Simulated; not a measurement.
# Ca2TaO2: one candidate of a structure search, part 2 of 4

Aim: relax a trial structure of Ca2TaO2 and see where it ends.

DFT PBE, scalar-relativistic, plane waves, PAW. Earlier steps stand in the parts before.

## 4. Rough relaxation on the coarse mesh

The input, input.yaml:

```yaml
crystal:
  lattice:
    - [-1.77972466, 1.77972466, 5.58616746]
    - [1.77972466, -1.77972466, 5.58616746]
    - [1.77972466, 1.77972466, -5.58616746]
  atoms:
    - { symbol: Ca, position: [0.35299999, 0.35299999, 0.0] }
    - { symbol: Ca, position: [0.64700001, 0.64700001, 0.0] }
    - { symbol: Ta, position: [0.0, 0.0, 0.0] }
    - { symbol: O, position: [0.5, 0.0, 0.5] }
    - { symbol: O, position: [0.0, 0.5, 0.5] }
basis:
  ecutwfc: 420
kpoints:
  mp_grid: { grid: [6, 6, 6] }
hamiltonian:
  xc: pbe
scf:
  occupations: { method: gaussian, width: 0.1 }
  lower_state_search: "off"
output:
  forces: true
  stress: true
  eigenvalues: true
relax:
  adjacent_minimum: "off"
  f_tol: 0.04
  max_steps: 70
  cell: { stress_tol: 0.4 }
```

Run with:

```console
$ dft run input.yaml --threads 1 --pin off --max-ram 2560MiB --backend cpu --events-out ev --progress --plain --runs-dir out
```

The log of the run:

```text
Warning: RAYON_NUM_THREADS=1 ignored (pool sized by the plan → 1); use --threads N
basis.fft_grid_basis auto: the FFT boxes are laid along the combinations [[1, 0, 1], [0, 1, 1], [0, 0, 1]] of the cell's own vectors, 3.559, 3.559 and 6.127 Å long. The dense box has 24×24×45 points. Along the cell's own vectors, as sized, it would have 45×45×45, 3.52 times as many. Of the 16 symmetry operations that the crystal satisfies within crystal.symmetry.tolerance (time reversal apart; of a slab, those that keep its plane) the dense box along the cell's own vectors carries 16, and the one as laid loses 12 of those. basis.fft_grid_basis: typed keeps the cell's own vectors: state it where this run's energies or levels are differenced outside the engine with another run's, or held beside a run that keeps those vectors.
Engine: dft, x86_64-unknown-linux-gnu
Pseudopotentials: kind: paw
Pseudopotential: Ca, paw, valence charge 10, recommended cutoff 420 eV (normal), Ca.paw
Pseudopotential: Ta, paw, valence charge 13, recommended cutoff 420 eV (normal), Ta.paw
Pseudopotential: O, paw, valence charge 6, recommended cutoff 420 eV (normal), O.paw
Functional definition: PBE
  parameter kappa = 0.804
  parameter beta = 0.06672455060314922
  exchange = pbe_x(kappa = kappa, mu = beta*pi^2/3)
  correlation = pbe_c(beta = beta)
Crystal: 5 atoms, lattice volume = 70.775 Å³
Basis set: ecut = 420 eV, 1363 PW (Γ), FFT grids on a1+a3, a2+a3, a3, exchange–correlation on 48×48×90 points (8 copies of the dense FFT grid, shifted against one another)
Bands: 28, of which v1, the nominal top of the filled ones, is band 23 counted from 1 (22 counted from 0)
Symmetry: 16 space group operations
Space group: I4/mmm (ITA 139), of the structure as read, at distance tolerance 4.1e-5 Å
k-points: 30 of 216
Non-local potential: Ca, projectors of the file, l = 0: 3, l = 1: 2, l = 2: 2
Non-local potential: Ta, projectors of the file, l = 0: 3, l = 1: 2, l = 2: 2, l = 3: 1
Non-local potential: O, projectors of the file, l = 0: 2, l = 1: 2, l = 2: 1
PAW form: soft (Blöchl's): semilocal exchange-correlation on the pseudo side does not see the compensation charge
PAW one-centre angular grid: Ca, 110 points (default); XC on 64 Gauss nodes
PAW one-centre angular grid: Ta, 590 points (default); XC on 64 Gauss nodes
PAW one-centre angular grid: O, 110 points (default); XC on 64 Gauss nodes
Initial density: superposition of atomic densities (neutral atoms: chi_scale 0, normalization atom), corrected by the library's trained network
Initial wavefunctions: pseudopotential atomic-orbital guess
Functional: x = pbe(κ = 0.804, μ = 0.2195149727645171), c = pbe(β = 0.06672455060314922)
SCF iter   1: F=—  HF=-14699.555656 eV  |F-HF|=—  |Δ(HF+E_count)|=         —  Δρ=1.14e-2  dr2=1.76e-1  ethr=1.77e-3  ⟨swp⟩=8.1  Hψ=4527  notcnv=0
preconditioner: auto → Kerker (q_TF=auto, 2.530 Å⁻¹)  [metal: Δε(μ)=0.033 eV  Ē_g=16.002 eV  σ=0.100 eV  W_gap=0.18  n_scr=24 (ndim 8)  ℏωp=25.4 eV  f_vac=0.000  D(μ)=3.32/eV (n_scr^D=32)]
SCF iter   2: F=—  HF=-14699.536478 eV  |F-HF|=—  |Δ(HF+E_count)|=   1.92e-2  Δρ=6.25e-3  dr2=4.73e-2  ethr=3.92e-4  ⟨swp⟩=1.0  Hψ=1081  notcnv=0  defer=1
SCF iter   3: F=—  HF=-14699.530434 eV  |F-HF|=—  |Δ(HF+E_count)|=   6.04e-3  Δρ=2.35e-3  dr2=8.41e-3  ethr=1.05e-4  ⟨swp⟩=1.7  Hψ=845  notcnv=0  defer=1
SCF iter   4: F=—  HF=-14699.529108 eV  |F-HF|=—  |Δ(HF+E_count)|=   1.33e-3  Δρ=8.86e-4  dr2=9.96e-4  ethr=1.87e-5  ⟨swp⟩=2.0  Hψ=1067  notcnv=0  defer=1
SCF iter   5: F=—  HF=-14699.528958 eV  |F-HF|=—  |Δ(HF+E_count)|=   1.50e-4  Δρ=3.73e-4  dr2=1.09e-4  ethr=2.21e-6  ⟨swp⟩=2.1  Hψ=1086  notcnv=0  defer=1
SCF iter   6: F=—  HF=-14699.528947 eV  |F-HF|=—  |Δ(HF+E_count)|=   1.09e-5  Δρ=8.93e-5  dr2=7.56e-6  ethr=2.41e-7  ⟨swp⟩=2.3  Hψ=1304  notcnv=0  defer=1
SCF iter   7: F=—  HF=-14699.528836 eV  |F-HF|=—  |Δ(HF+E_count)|=   1.11e-4  Δρ=2.31e-5  dr2=3.68e-7  ethr=1.68e-8  ⟨swp⟩=2.2  Hψ=1281  notcnv=0  defer=8
SCF iter   8: F=-14699.528837 eV  HF=-14699.528837 eV  |F-HF|=6.98e-9  |Δ(HF+E_count)|=   2.37e-7  Δρ=5.53e-6  dr2=2.00e-8  ethr=2.22e-10  ⟨swp⟩=9.0  Hψ=3872  notcnv=0
SCF 1 converged in 8 iterations: F = -14699.528837 eV  dr2 = 2.00e-8
relax step   1: F+E_penalty+E_count = -14699.52883657 eV  Δ(F+E_penalty+E_count) = +0.000e0 eV  max|allowed force component| = 1.094e0 eV/Å  Δτ_max = 0.0000 Å  P = +72.186 GPa  Ω = 70.775 Å³  (8 SCF iters, dr2 threshold 1.00e-7 eV, accepted)
Crystal: 5 atoms, lattice volume = 78.897 Å³
Basis set: ecut = 420 eV, 1551 PW (Γ), FFT grids on a1+a3, a2+a3, a3, exchange–correlation on 48×48×90 points (8 copies of the dense FFT grid, shifted against one another)
Initial density: handed on by an earlier stage of this run
Initial wavefunctions: those handed on with the density
iter 1 solved again at ethr=3.82e-4 eV; its pass at ethr=3.10e-3 eV (dr2=1.72e-1 eV) is discarded
SCF iter   1: F=—  HF=-14702.768266 eV  |F-HF|=—  |Δ(HF+E_count)|=         —  Δρ=1.70e-2  dr2=1.73e-1  ethr=3.82e-4  ⟨swp⟩=1.0  Hψ=5183  notcnv=0
preconditioner: auto → Kerker (q_TF=auto, 2.485 Å⁻¹)  [metal: Δε(μ)=0.004 eV  Ē_g=15.508 eV  σ=0.100 eV  W_gap=0.02  n_scr=24 (ndim 8)  ℏωp=24.0 eV  f_vac=0.000  D(μ)=3.34/eV (n_scr^D=32)]
SCF iter   2: F=—  HF=-14702.732871 eV  |F-HF|=—  |Δ(HF+E_count)|=   3.54e-2  Δρ=6.43e-3  dr2=5.20e-2  ethr=3.82e-4  ⟨swp⟩=2.0  Hψ=1285  notcnv=0
SCF iter   3: F=—  HF=-14702.723585 eV  |F-HF|=—  |Δ(HF+E_count)|=   9.29e-3  Δρ=3.20e-3  dr2=1.69e-2  ethr=1.16e-4  ⟨swp⟩=1.0  Hψ=840  notcnv=0
SCF iter   4: F=—  HF=-14702.719726 eV  |F-HF|=—  |Δ(HF+E_count)|=   3.86e-3  Δρ=9.84e-4  dr2=1.14e-3  ethr=3.75e-5  ⟨swp⟩=2.7  Hψ=1470  notcnv=0
SCF iter   5: F=—  HF=-14702.719625 eV  |F-HF|=—  |Δ(HF+E_count)|=   1.01e-4  Δρ=2.67e-4  dr2=8.78e-5  ethr=2.53e-6  ⟨swp⟩=2.2  Hψ=1326  notcnv=0
SCF iter   6: F=—  HF=-14702.719588 eV  |F-HF|=—  |Δ(HF+E_count)|=   3.70e-5  Δρ=8.66e-5  dr2=1.02e-5  ethr=1.95e-7  ⟨swp⟩=2.3  Hψ=1186  notcnv=0
SCF iter   7: F=—  HF=-14702.719589 eV  |F-HF|=—  |Δ(HF+E_count)|=   1.05e-6  Δρ=2.91e-5  dr2=8.43e-7  ethr=2.26e-8  ⟨swp⟩=2.1  Hψ=1320  notcnv=0
SCF iter   8: F=-14702.719589 eV  HF=-14702.719589 eV  |F-HF|=1.87e-9  |Δ(HF+E_count)|=   6.03e-8  Δρ=6.32e-6  dr2=3.97e-8  ethr=1.11e-9  ⟨swp⟩=7.5  Hψ=3784  notcnv=0
SCF 2 converged in 8 iterations: F = -14702.719589 eV  dr2 = 3.97e-8
relax step   2: F+E_penalty+E_count = -14702.71958918 eV  Δ(F+E_penalty+E_count) = -3.191e0 eV  max|allowed force component| = 3.794e-1 eV/Å  Δτ_max = 0.0100 Å  P = +34.117 GPa  Ω = 78.897 Å³  energy of the carried Pulay correction = -1.609e-2 eV  (8 SCF iters, dr2 threshold 5.00e-7 eV, accepted)
Crystal: 5 atoms, lattice volume = 90.217 Å³
Basis set: ecut = 420 eV, 1783 PW (Γ), FFT grids on a1+a3, a2+a3, a3, exchange–correlation on 48×48×90 points (8 copies of the dense FFT grid, shifted against one another)
iter 1 solved again at ethr=2.90e-3 eV; its pass at ethr=3.10e-3 eV (dr2=1.31e0 eV) is discarded
SCF iter   1: F=—  HF=-14704.304791 eV  |F-HF|=—  |Δ(HF+E_count)|=         —  Δρ=1.90e-2  dr2=1.29e0  ethr=2.90e-3  ⟨swp⟩=1.0  Hψ=4835  notcnv=0
preconditioner: auto → Kerker (q_TF=auto, 2.430 Å⁻¹)  [metal: Δε(μ)=0.014 eV  Ē_g=7.299 eV  σ=0.100 eV  W_gap=0.08  n_scr=24 (ndim 8)  ℏωp=16.1 eV  f_vac=0.000  D(μ)=2.63/eV (n_scr^D=24)]
SCF iter   2: F=—  HF=-14704.144704 eV  |F-HF|=—  |Δ(HF+E_count)|=   1.60e-1  Δρ=9.54e-3  dr2=4.00e-1  ethr=2.87e-3  ⟨swp⟩=2.0  Hψ=977  notcnv=0
SCF iter   3: F=—  HF=-14704.064861 eV  |F-HF|=—  |Δ(HF+E_count)|=   7.98e-2  Δρ=5.94e-3  dr2=7.56e-2  ethr=8.89e-4  ⟨swp⟩=2.3  Hψ=1204  notcnv=0  defer=6
SCF iter   4: F=—  HF=-14704.047632 eV  |F-HF|=—  |Δ(HF+E_count)|=   1.72e-2  Δρ=2.70e-3  dr2=9.96e-3  ethr=1.68e-4  ⟨swp⟩=2.0  Hψ=1224  notcnv=0  defer=6
SCF iter   5: F=—  HF=-14704.045654 eV  |F-HF|=—  |Δ(HF+E_count)|=   1.98e-3  Δρ=1.06e-3  dr2=1.02e-3  ethr=2.21e-5  ⟨swp⟩=2.0  Hψ=1099  notcnv=0  defer=6
SCF iter   6: F=—  HF=-14704.045753 eV  |F-HF|=—  |Δ(HF+E_count)|=   9.95e-5  Δρ=3.65e-4  dr2=2.21e-4  ethr=2.27e-6  ⟨swp⟩=2.4  Hψ=1258  notcnv=0  defer=6
SCF iter   7: F=—  HF=-14704.045769 eV  |F-HF|=—  |Δ(HF+E_count)|=   1.56e-5  Δρ=1.02e-4  dr2=1.15e-5  ethr=4.91e-7  ⟨swp⟩=2.0  Hψ=883  notcnv=0  defer=7
SCF iter   8: F=-14704.045774 eV  HF=-14704.045774 eV  |F-HF|=8.18e-8  |Δ(HF+E_count)|=   5.18e-6  Δρ=2.40e-5  dr2=4.10e-7  ethr=1.11e-9  ⟨swp⟩=7.8  Hψ=4758  notcnv=0
SCF 3 converged in 8 iterations: F = -14704.045774 eV  dr2 = 4.10e-7
relax step   3: F+E_penalty+E_count = -14704.04577396 eV  Δ(F+E_penalty+E_count) = -1.326e0 eV  max|allowed force component| = 4.978e-1 eV/Å  Δτ_max = 0.0838 Å  P = +9.524 GPa  Ω = 90.217 Å³  energy of the carried Pulay correction = -3.583e-2 eV  (8 SCF iters, dr2 threshold 5.00e-7 eV, accepted)
[... 13 lines left out ...]
relax step   4: F+E_penalty+E_count = -14704.25180458 eV  Δ(F+E_penalty+E_count) = -2.060e-1 eV  max|allowed force component| = 2.162e-1 eV/Å  Δτ_max = 0.0792 Å  P = -2.482 GPa  Ω = 94.940 Å³  energy of the carried Pulay correction = -4.328e-2 eV  (8 SCF iters, dr2 threshold 5.00e-7 eV, accepted)
[... 12 lines left out ...]
relax step   5: F+E_penalty+E_count = -14704.27401172 eV  Δ(F+E_penalty+E_count) = -2.221e-2 eV  max|allowed force component| = 2.342e-2 eV/Å  Δτ_max = 0.0207 Å  P = +0.107 GPa  Ω = 93.005 Å³  energy of the carried Pulay correction = -4.028e-2 eV  (7 SCF iters, dr2 threshold 5.00e-7 eV, accepted)
[... 12 lines left out ...]
relax step   6: F+E_penalty+E_count = -14704.48018937 eV  Δ(F+E_penalty+E_count) = -2.062e-1 eV  max|allowed force component| = 2.360e-2 eV/Å  Δτ_max = 0.0000 Å  P = +2.766 GPa  Ω = 93.005 Å³  stress off target by 3.42e0 GPa  SCF on the basis re-selected at this cell (its energy is not comparable with the rows above)  (7 SCF iters)
[... 13 lines left out ...]
relax step   7: F+E_penalty+E_count = -14704.49753666 eV  Δ(F+E_penalty+E_count) = -1.735e-2 eV  max|allowed force component| = 3.229e-2 eV/Å  Δτ_max = 0.0212 Å  P = +0.391 GPa  Ω = 95.739 Å³  energy of the carried Pulay correction = -5.097e-3 eV  (7 SCF iters, dr2 threshold 5.00e-7 eV, accepted)
[... 9 lines left out ...]
relax step   8: F+E_penalty+E_count = -14704.49719522 eV  Δ(F+E_penalty+E_count) = +3.414e-4 eV  max|allowed force component| = 2.171e-4 eV/Å  Δτ_max = 0.0030 Å  P = +0.021 GPa  Ω = 96.155 Å³  energy of the carried Pulay correction = -5.978e-3 eV  (5 SCF iters, dr2 threshold 5.00e-7 eV, accepted)
Basis set: ecut = 420 eV, 1871 PW (Γ), FFT grids on a1+a3, a2+a3, a3, exchange–correlation on 60×60×90 points (8 copies of the dense FFT grid, shifted against one another)
iter 1 solved again at ethr=4.08e-7 eV; its pass at ethr=3.10e-3 eV (dr2=1.84e-4 eV) is discarded
SCF iter   1: F=—  HF=-14704.503201 eV  |F-HF|=—  |Δ(HF+E_count)|=         —  Δρ=2.63e-4  dr2=7.72e-6  ethr=4.08e-7  ⟨swp⟩=3.0  Hψ=6357  notcnv=0
preconditioner: auto → Kerker (q_TF=auto, 2.404 Å⁻¹)  [metal: Δε(μ)=0.076 eV  Ē_g=6.559 eV  σ=0.100 eV  W_gap=0.39  n_scr=24 (ndim 8)  ℏωp=15.6 eV  f_vac=0.000  D(μ)=4.07/eV (n_scr^D=32)]
SCF iter   2: F=—  HF=-14704.503367 eV  |F-HF|=—  |Δ(HF+E_count)|=   1.66e-4  Δρ=1.28e-4  dr2=2.41e-6  ethr=1.71e-8  ⟨swp⟩=2.0  Hψ=1101  notcnv=0
SCF iter   3: F=—  HF=-14704.503406 eV  |F-HF|=—  |Δ(HF+E_count)|=   3.90e-5  Δρ=5.70e-5  dr2=4.97e-7  ethr=5.35e-9  ⟨swp⟩=2.0  Hψ=979  notcnv=0
SCF iter   4: F=—  HF=-14704.503416 eV  |F-HF|=—  |Δ(HF+E_count)|=   9.39e-6  Δρ=3.98e-6  dr2=3.14e-8  ethr=1.11e-9  ⟨swp⟩=2.0  Hψ=1153  notcnv=0
SCF iter   5: F=—  HF=-14704.503416 eV  |F-HF|=—  |Δ(HF+E_count)|=   3.71e-9  Δρ=1.97e-6  dr2=1.42e-8  ethr=6.99e-11  ⟨swp⟩=2.1  Hψ=1115  notcnv=0
SCF iter   6: F=-14704.503416 eV  HF=-14704.503416 eV  |F-HF|=0.00e0  |Δ(HF+E_count)|=  1.46e-11  Δρ=5.38e-7  dr2=4.36e-10  ethr=7.11e-12  ⟨swp⟩=3.7  Hψ=3399  notcnv=0
SCF 9 converged in 6 iterations: F = -14704.503416 eV  dr2 = 4.36e-10
relax step   9: F+E_penalty+E_count = -14704.50341569 eV  Δ(F+E_penalty+E_count) = -6.220e-3 eV  max|allowed force component| = 7.960e-4 eV/Å  Δτ_max = 0.0000 Å  P = +0.045 GPa  Ω = 96.155 Å³  stress off target by 4.86e-2 GPa  SCF on the basis re-selected at this cell (its energy is not comparable with the rows above)  (6 SCF iters)
basis re-selected at this cell: Δ(F+E_penalty+E_count) = -6.220e-3 eV, ΔP = +0.024 GPa vs the last step (what re-selecting the basis moved, of the pressure what is left beyond the Pulay correction that the steps carried, after the strain that the cell walked since its last selection, with what the two solves' SCF thresholds leave and, on support functions, any second-order correction that the steps lacked; it is no measure of the basis error at this ecutwfc). The dense FFT grid was sized anew with the basis: this SCF ran on 30×30×45 points, the steps before it on 27×27×45, so part of this shift can come from that change (see relax.cell in the input reference). This SCF's stress stands 4.86e-2 GPa from its target on what of the cell is left free (relax.cell.stress_tol is 4.00e-1 GPa) and its largest allowed force component is 7.96e-4 eV/Å (relax.f_tol is 4.00e-2 eV/Å): within both
SCF converged after 6 iterations
Free energy (F): -14704.503416 eV
Harris-Foulkes:  -14704.503416 eV  (|F-HF|=0.00e0)
Internal energy: -14704.483087 eV  (E = F + TS)
E sigma→0 (E₀):  -14704.493251 eV
Entropy (-TS):   -0.020329 eV (-4.066 meV/atom)
Fermi energy:    9.975514 eV
--- Per-component energies (eV) ---
  E_band       = -506.101942
  E_kinetic    = 1273.288625
  E_local      = -3710.221768  (includes V_loc(G=0)·N_el)
  E_nonlocal   = 237.628396
  E_hartree    = 1370.429455
  E_xc         = -640.205449
  E_vxc        = -734.357100  (∫ρ·V_xc dr)
  E_paw        = -10429.470507  (= ΣΔE_a)
  E_vpaw       = -313.304601  (= ΣTr[D̂ρ^β])
  E_aug_tail   = 0.005015  (compensation charges beyond the density's cutoff)
  E_ewald      = -2805.936855
  E_smearing   = -0.020329  (= −TS)
  E_closure    = -0.000000  (closes the sum)
  Σ components = -14704.503416   (vs F -14704.503416, Δ=0.00e0)
--- Forces (eV/Å), atoms counted from 1 ---
  atom   1  Ca    -0.00000000    -0.00000000     0.00079604
  atom   2  Ca     0.00000000     0.00000000    -0.00079604
  atom   3  Ta     0.00000000     0.00000000     0.00000000
  atom   4  O      0.00000000     0.00000000    -0.00000000
  atom   5  O      0.00000000     0.00000000    -0.00000000
  max |Σ_I F_I| component: 3.47e-18 eV/Å
--- Stress (GPa, compression-positive) ---
        0.042617       0.000000      -0.000000
        0.000000       0.042617      -0.000000
        0.000000      -0.000000       0.048622
  P = ⅓ Tr σ = 0.0446 GPa (0.446 kbar)
--- Band table (eV; the first three rows and the last of 30) ---
  k-point 0: bands = ["-58.8882", "-31.6903", "-31.6604", "-25.6833", "-25.6833", "-25.1447", "-13.1228", "-12.6637", "-12.6637", "-12.6620", "-12.6463", "-12.6463", "-10.9001", "-10.6760", "3.6167", "3.6167", "3.6346", "4.4386", "5.1621", "5.1621", "6.4244", "9.2990", "9.7868", "9.7868", "10.9536", "11.5336", "12.2726", "12.6252"]
  k-point 1: bands = ["-58.8880", "-31.6871", "-31.6603", "-25.7093", "-25.7087", "-25.1432", "-13.0435", "-12.7109", "-12.6921", "-12.6872", "-12.6814", "-12.6400", "-10.6455", "-10.4507", "2.9546", "3.4250", "3.5741", "3.9223", "4.1303", "4.7178", "6.9647", "9.9102", "10.3248", "10.4659", "11.1449", "11.5277", "11.6454", "12.2404"]
  k-point 2: bands = ["-58.8876", "-31.6800", "-31.6602", "-25.7607", "-25.7601", "-25.1395", "-12.9151", "-12.8016", "-12.7493", "-12.7168", "-12.7015", "-12.6462", "-10.0798", "-9.9915", "1.8387", "2.1451", "2.1918", "3.4787", "3.6478", "5.1354", "7.9984", "9.9130", "10.7255", "10.8545", "11.8271", "11.8636", "12.0157", "12.8275"]
  k-point 29: bands = ["-58.8882", "-31.6769", "-31.6739", "-25.6833", "-25.6833", "-25.1446", "-13.0679", "-12.7362", "-12.6876", "-12.6876", "-12.6220", "-12.6220", "-10.8768", "-10.6763", "3.4207", "3.6177", "3.6177", "4.4771", "5.1574", "5.1574", "7.8810", "8.3326", "9.3285", "9.7477", "9.7477", "11.4385", "12.0309", "13.0905"]
--- Relaxed structure (7 steps of the walk, 7 accepted, 2 SCFs on fresh bases) ---
  F+E_penalty+E_count = -14704.50341569 eV   max|allowed force component| = 7.960e-4 eV/Å   (the final SCF, on the basis selected at the relaxed cell)
  cell:  # Å, volume = 96.1547 Å³
    - [-2.02061348987071, 2.02061348987071, 5.8876765390820935]
    - [2.02061348987071, -2.02061348987071, 5.8876765390820935]
    - [2.02061348987071, 2.02061348987071, -5.8876765390820935]
  atoms:
    - { symbol: Ca, position: [0.3559982053420341, 0.3559982053420341, -2.7069583869263044e-34] }
    - { symbol: Ca, position: [0.644001794657966, 0.644001794657966, -2.0033763766362664e-34] }
    - { symbol: Ta, position: [-3.1053911083016618e-19, -3.1053911083016613e-19, 6.797257876497776e-35] }
    - { symbol: O, position: [0.5, -3.105391108301661e-19, 0.5] }
    - { symbol: O, position: [-3.105391108301659e-19, 0.5, 0.5] }
```

It took 2.3 min on 1 thread of Intel Xeon at 2.50GHz (Skylake/Cascade Lake), shared host; peak memory 0.42 GiB.

Step by step:

```csv
step,energy from step 1 (eV/cell),largest force component (eV/Å),pressure (GPa),volume (Å³)
1,0.0000,1.0942,72.19,70.77
2,-3.1908,0.3794,34.12,78.90
3,-4.5169,0.4978,9.52,90.22
4,-4.7230,0.2162,-2.48,94.94
5,-4.7452,0.0234,0.11,93.00
6,-4.9514,0.0236,2.77,93.00
7,-4.9687,0.0323,0.39,95.74
8,-4.9684,0.0002,0.02,96.15
9,-4.9746,0.0008,0.04,96.15
```

Step 1 is the start. Steps 6, 9 each repeat the geometry before them on a plane-wave basis chosen anew, so the energy can jump there without any move.

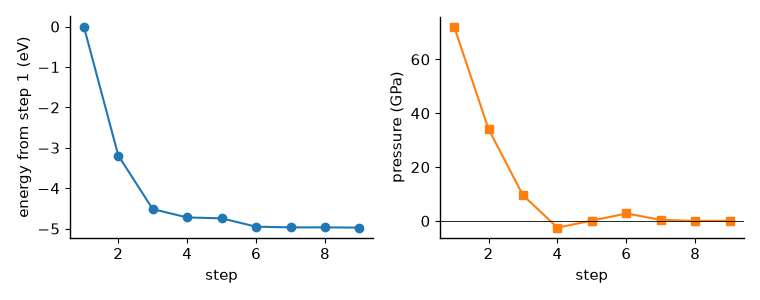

Energy and pressure along the relaxation.

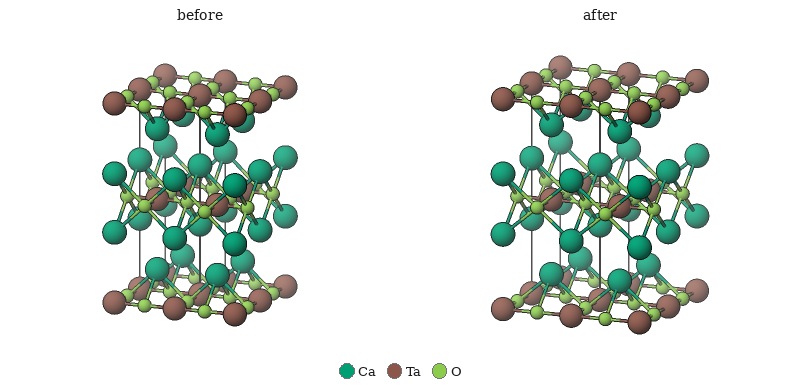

The structure before (left) and after (right) the relaxation, drawn at the same scale.

Lengths and angles in the start's conventional setting:

|  | before | after | change |
| --- | --- | --- | --- |
| a (Å) | 3.559 | 4.041 | +13.5 % |
| b (Å) | 3.559 | 4.041 | +13.5 % |
| c (Å) | 11.172 | 11.775 | +5.4 % |
| volume (Å³/atom) | 14.15 | 19.23 | +35.9 % |
| shortest distance (Å) | 1.780 | 2.021 | +13.5 % |
| space group (0.01 Å) | I4/mmm | I4/mmm | same |

Forces and stress were held to the start's 16 operations: a distortion of lower symmetry was not tested.

## 5. Spin check on a coarse mesh

The input, input.yaml:

```yaml
crystal:
  lattice:
    - [-2.0206134899, 2.0206134899, 5.8876765391]
    - [2.0206134899, -2.0206134899, 5.8876765391]
    - [2.0206134899, 2.0206134899, -5.8876765391]
  atoms:
    - { symbol: Ca, position: [0.3559982053, 0.3559982053, 0.0] }
    - { symbol: Ca, position: [0.6440017947, 0.6440017947, 0.0] }
    - { symbol: Ta, position: [0.0, 0.0, 0.0], spin: 1.0 }
    - { symbol: O, position: [0.5, 0.0, 0.5] }
    - { symbol: O, position: [0.0, 0.5, 0.5] }
basis:
  ecutwfc: 420
kpoints:
  mp_grid: { grid: [6, 6, 6] }
hamiltonian:
  xc: pbe
scf:
  occupations: { method: gaussian, width: 0.1 }
  lower_state_search: "off"
output:
  forces: true
  stress: true
  eigenvalues: true
  populations: true
magnetization:
  spin_polarized: true
```

Run with:

```console
$ dft run input.yaml --threads 1 --pin off --max-ram 2560MiB --backend cpu --events-out ev --progress --plain --runs-dir out
```

The log of the run (excerpt; [...] marks lines left out):

```text
[...]
SCF converged after 19 iterations
Magnetization: 0.0001 μB (22.5001 up, 22.4999 down)
Absolute magnetization: 0.0002 μB (∫|ρ↑−ρ↓|, with the PAW one-centre terms)
Spin contamination: 0.0000 ħ² per cell (⟨S²⟩ above its minimum at these occupations)
[...]
        0.000000       0.042634      -0.000000
       -0.000000      -0.000000       0.048591
  P = ⅓ Tr σ = 0.0446 GPa (0.446 kbar)
--- Band table (eV; the first three rows and the last of 60) ---
[...]
--- Löwdin populations: 5 sites ---
  site symbol       q [e]    m [muB]
     0     Ca      8.8017     0.0000
     1     Ca      8.8017     0.0000
     2     Ta     12.6416     0.0001
     3      O      6.8432    -0.0000
     4      O      6.8432    -0.0000
  spilling = 0.023747 (of n_electrons = 45.000000)
```

It took 59 s on 1 thread of Intel Xeon at 2.50GHz (Skylake/Cascade Lake), shared host; peak memory 0.45 GiB.

By site:

| atom | Löwdin electrons |
| --- | --- |
| Ca1 | 8.80 |
| Ca2 | 8.80 |
| Ta3 | 12.64 |
| O4 | 6.84 |
| O5 | 6.84 |

The Löwdin counts miss 1.07 of the 45 electrons, which the atomic orbitals do not span, so they are no charges.

The same cell is solved with trial moments on Ta. The largest site moment that stays is 0.00 μB and the cell's total 0.00 μB. The workflow keeps spin only above 0.25 μB on a site, so the next run goes without spin.

(Part 2 of 4 ends here.)
